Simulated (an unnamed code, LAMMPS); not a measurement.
# Aqueous NH4+ and HSO4-, 4.9 mol of salt per kg of water at 330 K (179 atoms): cost and accuracy of settings, part 4 of 4

Aim: see how far forces, energy, pressure and gap of aqueous NH4+ and HSO4-, 4.9 mol of salt per kg of water at 330 K (179 atoms) move when the settings change, and what each change costs. A setting counts as converged where the r.m.s. difference of forces stays under 1 % of the r.m.s. force.

unnamed code; Kohn-Sham DFT, PBE+D4, PAW (set soft_2), plane waves.

The cell: 61 O, 4 S, 110 H and 4 N. The network of contacts between molecules at the start is that of the classical potential that made the cell. The concentration wasn't checked against solubility and may exceed it. The density was typed from a rule of thumb and may lie off the real one at this temperature. Only the Γ point is sampled, in a cell whose shortest periodic width is 12 Å.

So far, gap on the k-mesh (eV): step 12 (the reference in detail) 4.05.

## (13) Distances and neighbours

Bonds and neighbours are counted at the geometry of the runs.

Density 1.24 g/cm³, 9.548 Å³ an atom.

Pair distribution functions g(r), in bins of 0.2 Å:

| r (Å) | total | H-H | H-O | H-N | H-S | O-O | O-N |
| --- | --- | --- | --- | --- | --- | --- | --- |
| 0.90 | 1.83 | 0.00 | 4.28 | 1.62 | 0.00 | 0.00 | 0.00 |
| 1.10 | 2.77 | 0.00 | 5.20 | 21.25 | 0.00 | 0.00 | 0.00 |
| 1.30 | 0.02 | 0.00 | 0.00 | 0.00 | 0.00 | 0.00 | 0.00 |
| 1.50 | 0.49 | 0.14 | 0.38 | 0.00 | 0.00 | 0.00 | 0.00 |
| 1.70 | 1.51 | 2.76 | 1.08 | 0.00 | 0.00 | 0.00 | 0.00 |
| 1.90 | 0.45 | 0.16 | 0.89 | 0.00 | 0.42 | 0.00 | 0.00 |
| 2.10 | 0.49 | 0.68 | 0.49 | 0.00 | 1.08 | 0.00 | 0.00 |
| 2.30 | 0.61 | 0.93 | 0.39 | 0.00 | 0.27 | 0.80 | 0.00 |
| 2.50 | 0.84 | 1.21 | 0.41 | 0.00 | 1.43 | 1.46 | 0.00 |
| 2.70 | 0.86 | 0.95 | 0.55 | 0.20 | 1.45 | 1.53 | 3.01 |
| 2.90 | 0.92 | 0.75 | 0.81 | 0.89 | 1.65 | 1.56 | 3.33 |
| 3.10 | 1.06 | 0.76 | 1.29 | 0.93 | 1.62 | 1.18 | 1.13 |
| 3.30 | 1.27 | 1.00 | 1.62 | 1.54 | 0.43 | 1.04 | 1.58 |
| 3.50 | 1.11 | 1.09 | 1.17 | 2.27 | 0.76 | 0.83 | 0.22 |
| 3.70 | 1.05 | 0.99 | 1.11 | 1.02 | 1.12 | 1.01 | 0.20 |
| 3.90 | 1.15 | 1.39 | 1.04 | 0.91 | 1.02 | 0.71 | 0.73 |
| 4.10 | 0.99 | 0.95 | 0.98 | 0.93 | 1.40 | 1.12 | 0.84 |
| 4.30 | 1.00 | 1.00 | 1.02 | 1.01 | 0.92 | 0.83 | 1.36 |
| 4.50 | 0.93 | 0.96 | 0.90 | 0.75 | 0.92 | 1.03 | 1.39 |
| 4.70 | 1.04 | 1.04 | 0.97 | 0.76 | 1.33 | 1.31 | 1.37 |
| 4.90 | 0.94 | 1.00 | 0.94 | 0.71 | 1.03 | 0.86 | 0.82 |
| 5.10 | 1.04 | 1.04 | 1.01 | 0.65 | 0.83 | 1.17 | 1.60 |
| 5.30 | 0.98 | 0.89 | 1.08 | 1.32 | 0.88 | 0.84 | 0.98 |
| 5.50 | 1.02 | 1.04 | 1.02 | 1.18 | 0.86 | 0.94 | 0.91 |
| 5.70 | 0.97 | 0.98 | 0.97 | 0.90 | 0.95 | 1.01 | 0.78 |
| 5.90 | 0.97 | 0.96 | 0.97 | 1.07 | 0.71 | 1.01 | 0.80 |

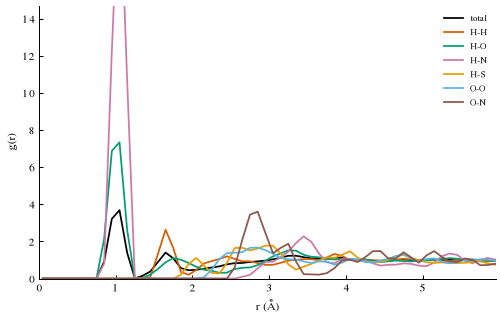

Pair distribution functions, lightly smoothed, with peaks cut at 14.

Bonds by pair of elements; cutoffs follow the first minimum of g(r), held within bounds set by covalent radii, and pairs that aren't listed don't count as bonded:

| pair A-B | cutoff (Å) | bonds | mean length (Å) | spread (Å) | shortest (Å) | B about A | A about B |
| --- | --- | --- | --- | --- | --- | --- | --- |
| H-O | 1.21 | 94 | 0.999 | 0.008 | 0.936 | 0.855 | 1.54 |
| H-N | 1.27 | 16 | 1.04 | 0.026 | 0.993 | 0.145 | 4 |
| O-S | 2.08 | 16 | 1.47 | 0.077 | 1.4 | 0.262 | 4 |

How many atoms have how many bonded neighbours:

| element | mean | 1 | 2 | 4 |
| --- | --- | --- | --- | --- |
| H | 1 | 110 | 0 | 0 |
| N | 4 | 0 | 0 | 4 |
| O | 1.80 | 12 | 49 | 0 |
| S | 4 | 0 | 0 | 4 |

Hydrogen bonds between water molecules (O–O under 3.5 Å, H–O···O angle under 30°):

| hydrogen bonds to other water | molecules |
| --- | --- |
| 0 | 0 |
| 1 | 9 |
| 2 | 13 |
| 3 | 16 |
| 4 | 6 |
| 5 | 1 |

For some of the pairs, g(r) has its first main peak near 1.6 Å (H-H), 1.0 Å (H-O), 1.0 Å (H-N) and 2.8 Å (O-N). By these cutoffs all H atoms have 1, all N atoms have 4, 80 % of O atoms have 2 and all S atoms have 4 bonded neighbours. The 45 water molecules hold 2.49 hydrogen bonds each to other water on average, with a mean O–O distance of 2.91 Å.

A closer look about O22, which bears the longest force: 13 atoms, nearest first, numbered in the order of the input, with positions taken from that point.

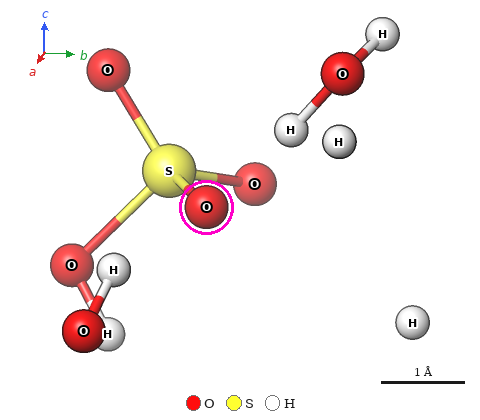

The atoms of the table, within 3.1 Å (arrows a, b, c point along x, y, z); some may hide others; the central atom is ringed.

| atom | x | y | z | distance (Å) | bonds | Löwdin charge (e) | Fx | Fy | Fz (eV/Å) |
| --- | --- | --- | --- | --- | --- | --- | --- | --- | --- |
| O22 | 0.00 | 0.00 | 0.00 | 0.00 | 1 | -0.72 | 4.16 | 2.03 | 0.58 |
| S20 | -1.23 | -0.66 | 0.05 | 1.40 | 4 | 2.54 | -1.25 | -2.49 | -3.12 |
| H77 | 0.31 | 1.05 | 1.14 | 1.58 | 1 | 0.37 | -0.45 | 0.58 | 0.83 |
| H6 | 1.28 | -0.92 | -0.49 | 1.65 | 1 | 0.39 | -1.03 | 0.77 | 0.03 |
| O21 | -2.28 | 0.24 | -0.35 | 2.32 | 1 | -0.73 | -2.24 | 0.52 | -0.14 |
| H24 | -0.62 | -1.25 | -1.87 | 2.34 | 1 | 0.41 | 0.12 | 0.55 | -1.13 |
| O19 | -1.02 | -1.78 | -1.16 | 2.35 | 2 | -0.63 | -1.42 | 1.28 | 0.87 |
| O23 | -1.51 | -1.47 | 1.18 | 2.42 | 1 | -0.72 | -0.56 | -1.37 | 1.66 |
| O1 | 2.02 | -1.15 | -1.07 | 2.56 | 2 | -0.67 | 0.94 | 0.33 | -1.20 |
| O75 | 0.40 | 1.67 | 1.92 | 2.58 | 2 | -0.70 | -1.17 | -0.11 | 0.27 |
| H79 | -0.08 | 2.54 | -1.29 | 2.85 | 1 | 0.38 | 1.11 | 0.20 | -0.43 |
| H76 | -0.50 | 2.01 | 2.18 | 3.01 | 1 | 0.39 | 1.22 | -0.26 | -0.56 |
| H175 | 1.90 | 1.88 | 1.51 | 3.07 | 1 | 0.37 | 0.80 | -0.02 | 0.06 |

The column of bonds counts only the pairs H-O within 1.21 Å, H-N within 1.27 Å, O-S within 2.08 Å; other neighbours, such as metal atoms beside each other in a compound, aren't counted, and periodic images can show an atom twice.

## (14) Outcome

```json
{
 "free energy per atom": "-231.9736 eV/atom",
 "pressure": "0.5244 GPa",
 "r.m.s. force component": "0.8213 eV/Å",
 "gap (highest filled to lowest empty level)": "4.049 eV",
 "wall time of the 8 DFT runs": "17 min"
}
```

In words: No finished run tests a higher cutoff or a denser k-mesh on its own, so convergence there is open. Of the numerical variants, support functions high (1.4 %) and support functions low (1.4 %) lie over 1 %. Scf.occupations.method = "cold" and scf.occupations.width = 0.025 had no effect here: forces stay within 0.002 meV/Å and the energy within 0.002 meV/atom. Among the changes of functional, dispersion, potentials or spin set against this reference that can be judged, functional PBE0+D4 moves the forces most, by 382 meV/Å r.m.s. (47 %). Left aside here: spin polarised (0.018 meV/Å). At 179 atoms the fastest of the runs at a preset level, support functions low, takes roughly 4.2 times the time of plane waves (whose run also made extra analyses, so the like-for-like ratio is larger), in 11 SCF cycles against 9. Differences between support functions and plane waves include what basis error the plane-wave run still has. The gap changes by +2.65 eV with PBE0 (besides, the parameters of the dispersion term change with the functional).

Between filled and empty levels lie 4.05 eV (at Γ alone); a semilocal functional tends to put such gaps too low. In a disordered cell it changes from sample to sample and from frame to frame. With the cutoffs above, all H atoms have 1, all N atoms have 4, 80 % of O atoms have 2 and all S atoms have 4 bonded neighbours. The 45 water molecules hold 2.49 hydrogen bonds each to other water on average, with a mean O–O distance of 2.91 Å.

What to keep in mind: In the spin-polarised runs the search for a state of lower energy was switched off. The force components of 0.82 eV/Å r.m.s. come partly from thermal motion and partly from the difference between the classical potential and DFT, above all in bond lengths inside molecules. The pressure of a single frame lacks the kinetic term.

Wall times in the study that this comes from, which may hold more runs than are used here (H110S4N4O61, 179 atoms), on shared hosts:

| program | run | level | k-mesh | cutoff | hardware | runs | wall time |
| --- | --- | --- | --- | --- | --- | --- | --- |
| unnamed code | SCF and DOS | PBE+D4 | 1×1×1 | 420 eV | 8 threads of Arm Neoverse V1 | 2 | 19 to 21 s each |
| unnamed code | SCF and DOS | PBE+D3(BJ) | 1×1×1 | 420 eV | 8 threads of Arm Neoverse V1 | 1 | 18 s |
| unnamed code | SCF and DOS | PBE+D4, low-accuracy support functions | 1×1×1 | 420 eV | 8 threads of Arm Neoverse V1 | 1 | 90 s |
| unnamed code | SCF and DOS | PBE+D4, spin-polarised | 1×1×1 | 420 eV | 8 threads of Arm Neoverse V1 | 1 | 24 s |
| unnamed code | SCF and DOS | PBE+D4, high-accuracy support functions | 1×1×1 | 631 eV | 8 threads of Arm Neoverse V1 | 1 | 5.9 min |
| unnamed code | SCF and DOS (stopped at its time limit) | BLYP+D4 | 1×1×1 | 420 eV | 8 threads of Arm Neoverse V1 | 1 | 3.2 min |
| unnamed code | SCF and DOS | PBE0+D4 | 1×1×1 | 420 eV | 8 threads of Arm Neoverse V1 | 1 | 4.5 min |

[Logs are printed without paths, hosts, clocks, repeated set-up lines and the standing remarks that a program may print on its own settings, such as how far it seeks lower states.]

[Hosts, paths, dates, database ids (printed as entryN), source tags and the programs' standing remarks are cut or masked in the printed files.]
